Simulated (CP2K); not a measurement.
**AlO (oxoaluminum): UBLYP-D3(BJ)/DZVP-MOLOPT-SR-GTH (core potential)**

Aim: the vertical doublet–quartet gap of AlO (oxoaluminum) at UBLYP-D3(BJ)/DZVP-MOLOPT-SR-GTH (core potential), from 2 runs. 

The results are computed with CP2K 2026.2.

## (1) The structure to begin with

AlO has 2 atoms, charge 0, and is taken as a doublet. SMILES: `[O]=[Al]`. The shape is that of a PBE0-D4/def2-TZVP optimisation.

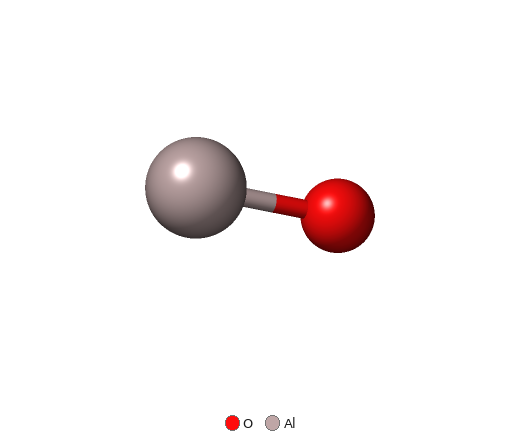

The structure, seen from a chosen angle (oxygen red, aluminium light grey).

## (2) A single-point energy at UBLYP-D3(BJ)/DZVP-MOLOPT-SR-GTH (core potential)

Input file calc.inp:

```
&GLOBAL
    PROJECT calc
    RUN_TYPE ENERGY
    PRINT_LEVEL MEDIUM
&END

&FORCE_EVAL
    METHOD Quickstep
    &DFT
        BASIS_SET_FILE_NAME BASIS_MOLOPT
        POTENTIAL_FILE_NAME GTH_POTENTIALS
        MULTIPLICITY 2
        SPIN_POLARIZED T
        &QS
            METHOD GPW
            EPS_DEFAULT 1.0E-10
        &END
        &MGRID
            CUTOFF 400
            REL_CUTOFF 50
            NGRIDS 4
        &END
        &POISSON
            PERIODIC NONE
            POISSON_SOLVER MULTIPOLE
        &END
        &SCF
            SCF_GUESS ATOMIC
            EPS_SCF 1.0E-06
            MAX_SCF 50
            &OT
                MINIMIZER DIIS
                PRECONDITIONER FULL_ALL
            &END
            &OUTER_SCF
                EPS_SCF 1.0E-06
                MAX_SCF 5
            &END
        &END
        &XC
            &XC_FUNCTIONAL BLYP
            &END
            &VDW_POTENTIAL
                POTENTIAL_TYPE PAIR_POTENTIAL
                &PAIR_POTENTIAL
                    TYPE DFTD3(BJ)
                    PARAMETER_FILE_NAME dftd3.dat
                    REFERENCE_FUNCTIONAL BLYP
                    R_CUTOFF 15
                &END
            &END
        &END
        &PRINT
            &MOMENTS
                PERIODIC F
                REFERENCE COM
                MAX_MOMENT 1
            &END
            &MO_CUBES
                NLUMO 3
                NHOMO -1
                WRITE_CUBE F
            &END
            &HIRSHFELD OFF
            &END
        &END
    &END
    &SUBSYS
        &CELL
            ABC 7 7 8.6
            PERIODIC NONE
        &END
        &COORD
            UNIT bohr
            O      0.0000000     0.0000000    -0.0470920
            Al     0.0000000     0.0000000     3.0140565
        &END
        &TOPOLOGY
            &CENTER_COORDINATES
            &END
        &END
        &KIND O
            BASIS_SET DZVP-MOLOPT-SR-GTH-q6
            POTENTIAL GTH-BLYP-q6
        &END
        &KIND Al
            BASIS_SET DZVP-MOLOPT-SR-GTH-q3
            POTENTIAL GTH-BLYP-q3
        &END
    &END
&END
```

Launch:

```bash
OMP_NUM_THREADS=1 cp2k.psmp -i calc.inp > calc.out 2>&1
```

Output:

```text
CP2K| version string:                                       CP2K version 2026.2
[...]
 GLOBAL| Method name                                                        CP2K
[...]
 GLOBAL| Run type                                                         ENERGY
[...]
 DFT| Spin unrestricted (spin-polarized) Kohn-Sham calculation               UKS
 DFT| Multiplicity                                                             2
[...]
 DFT| Charge                                                                   0
[...]
 FUNCTIONAL| BECKE88:
 FUNCTIONAL| LYP:
[...]
 QS| Method:                                                                 GPW
[...]
 QS| Density cutoff [a.u.]:                                                200.0
[...]
 QS| Relative density cutoff [a.u.]:                                        25.0
[...]
                             - Atoms:                                          2
[...]
                             - Spherical basis functions:                     26
[...]
 Number of electrons:                                                          5
[...]
     1 OT DIIS     0.15E+00    0.9     0.09990351       -17.6898188586 -1.77E+01
[...]
    23 OT DIIS     0.15E+00    1.0     0.00000079       -17.9908343254 -3.09E-10
  *** SCF run converged in    23 steps ***
[...]
  Overlap energy of the core charge distribution:               0.00000001286041
  Self energy of the core charge distribution:                -47.36156413202615
  Core Hamiltonian energy:                                     12.87176579948923
  Hartree energy:                                              20.65663778653159
  Exchange-correlation energy:                                 -4.15605859289495
  Dispersion energy:                                           -0.00161519938816
  Total energy:                                               -17.99083432542804
[...]
                     Mulliken Population Analysis
 #  Atom  Element  Kind  Atomic population (alpha,beta) Net charge  Spin moment
       1     O        1         3.453912     3.015500    -0.469412     0.438412
       2     Al       2         1.546088     0.984500     0.469412     0.561588
 # Total charge and spin        5.000000     4.000000    -0.000000     1.000000
[...]
  Dipole moment [Debye]
    X=  0.3283929E-05 Y= -0.4607970E-04 Z=  0.3900320E+01  Total=      3.9003197
[...]
 HOMO - LUMO gap [eV] :    1.276651
 ENERGY| Total FORCE_EVAL ( QS ) energy [hartree]            -17.990834325428036
[...]
```

Run time: 24 s. Hardware: 1 thread of Arm Neoverse V1, shared host; peak memory 0.56 GiB.

## (3) The quartet

Input file calc.inp:

```
&FORCE_EVAL
 METHOD QS
 &DFT
  BASIS_SET_FILE_NAME BASIS_MOLOPT
  POTENTIAL_FILE_NAME GTH_POTENTIALS
  MULTIPLICITY 4
  SPIN_POLARIZED T
  &QS
   METHOD GPW
   EPS_DEFAULT 1.0E-10
  &END QS
  &MGRID
   CUTOFF 400
   REL_CUTOFF 50
   NGRIDS 4
  &END MGRID
  ! no periodic images
  &POISSON
   PERIODIC NONE
   POISSON_SOLVER MULTIPOLE
  &END POISSON
  &SCF
   SCF_GUESS ATOMIC
   EPS_SCF 1.0E-06
   MAX_SCF 30
   &OT
    MINIMIZER DIIS
    PRECONDITIONER FULL_SINGLE_INVERSE
   &END OT
   &OUTER_SCF
    EPS_SCF 1.0E-06
    MAX_SCF 10
   &END OUTER_SCF
  &END SCF
  ! functional
  &XC
   &XC_FUNCTIONAL BLYP
   &END XC_FUNCTIONAL
   &VDW_POTENTIAL
    POTENTIAL_TYPE PAIR_POTENTIAL
    &PAIR_POTENTIAL
     TYPE DFTD3(BJ)
     PARAMETER_FILE_NAME dftd3.dat
     REFERENCE_FUNCTIONAL BLYP
     R_CUTOFF 15
    &END PAIR_POTENTIAL
   &END VDW_POTENTIAL
  &END XC
  &PRINT
   &MOMENTS
    PERIODIC F
    REFERENCE COM
    MAX_MOMENT 1
   &END MOMENTS
   &MO_CUBES
    NLUMO 3
    NHOMO -1
    WRITE_CUBE F
   &END MO_CUBES
   &HIRSHFELD OFF
   &END HIRSHFELD
  &END PRINT
 &END DFT
 &SUBSYS
  ! box in angstrom
  &CELL
   ABC 7 7 8.6
   PERIODIC NONE
  &END CELL
  &COORD
   SCALED T
   O    0.50000000   0.50000000   0.40582035
   Al   0.50000000   0.50000000   0.59417965
  &END COORD
  &KIND O
   BASIS_SET DZVP-MOLOPT-SR-GTH-q6
   POTENTIAL GTH-BLYP-q6
  &END KIND
  &KIND Al
   BASIS_SET DZVP-MOLOPT-SR-GTH-q3
   POTENTIAL GTH-BLYP-q3
  &END KIND
 &END SUBSYS
&END FORCE_EVAL
&GLOBAL
 PROJECT calc
 RUN_TYPE ENERGY
 PRINT_LEVEL MEDIUM
&END GLOBAL
```

Launch:

```bash
OMP_NUM_THREADS=1 cp2k.psmp calc.inp > calc.out
```

Output:

```text
CP2K| version string:                                       CP2K version 2026.2
[...]
 GLOBAL| Method name                                                        CP2K
[...]
 GLOBAL| Run type                                                         ENERGY
[...]
 DFT| Spin unrestricted (spin-polarized) Kohn-Sham calculation               UKS
 DFT| Multiplicity                                                             4
[...]
 DFT| Charge                                                                   0
[...]
 FUNCTIONAL| BECKE88:
 FUNCTIONAL| LYP:
[...]
 QS| Method:                                                                 GPW
[...]
 QS| Density cutoff [a.u.]:                                                200.0
[...]
 QS| Relative density cutoff [a.u.]:                                        25.0
[...]
                             - Atoms:                                          2
[...]
                             - Spherical basis functions:                     26
[...]
 Number of electrons:                                                          6
[...]
     1 OT DIIS     0.80E-01    0.8     0.14563831       -17.5113458971 -1.75E+01
[...]
    17 OT DIIS     0.80E-01    1.0     0.00000100       -17.8439155872 -2.63E-09
  *** SCF run converged in    17 steps ***
[...]
  Overlap energy of the core charge distribution:               0.00000001286042
  Self energy of the core charge distribution:                -47.36156413202615
  Core Hamiltonian energy:                                     13.06122900830480
  Hartree energy:                                              20.64056061898506
  Exchange-correlation energy:                                 -4.18252589591378
  Dispersion energy:                                           -0.00161519938879
  Total energy:                                               -17.84391558717844
[...]
                     Mulliken Population Analysis
 #  Atom  Element  Kind  Atomic population (alpha,beta) Net charge  Spin moment
       1     O        1         3.651085     2.578426    -0.229511     1.072659
       2     Al       2         2.348915     0.421574     0.229511     1.927341
 # Total charge and spin        6.000000     3.000000    -0.000000     3.000000
[...]
  Dipole moment [Debye]
    X=  0.2473073E-04 Y= -0.1543571E-04 Z=  0.1385315E+01  Total=      1.3853154
[...]
 HOMO - LUMO gap [eV] :    1.326063
 ENERGY| Total FORCE_EVAL ( QS ) energy [hartree]            -17.843915587178444
[...]
```

Wall time 67 s (1 thread of Arm Neoverse V1, shared host); peak memory 0.56 GiB.

## (4) Results

Level: UBLYP-D3(BJ)/DZVP-MOLOPT-SR-GTH (core potential).

| quantity | value |
| --- | --- |
| doublet: total energy | -17.99083 Eh |
| doublet: dipole moment | 3.90 D |
| doublet: HOMO energy (highest over α and β) | -6.13 eV |
| doublet: LUMO energy (lowest over α and β) | -4.85 eV |
| doublet: dispersion energy | -4.24 kJ/mol |
| doublet: ⟨S²⟩ | 0.756 |
| quartet: total energy | -17.84392 Eh |
| quartet: dipole moment | 1.39 D |
| quartet: HOMO energy (highest over α and β) | -2.53 eV |
| quartet: dispersion energy | -4.24 kJ/mol |
| quartet: ⟨S²⟩ | 3.753 |
| vertical energy of the quartet above the doublet | 3.998 eV |

At this shape the quartet lies 4.00 eV (92 kcal/mol) above the doublet.
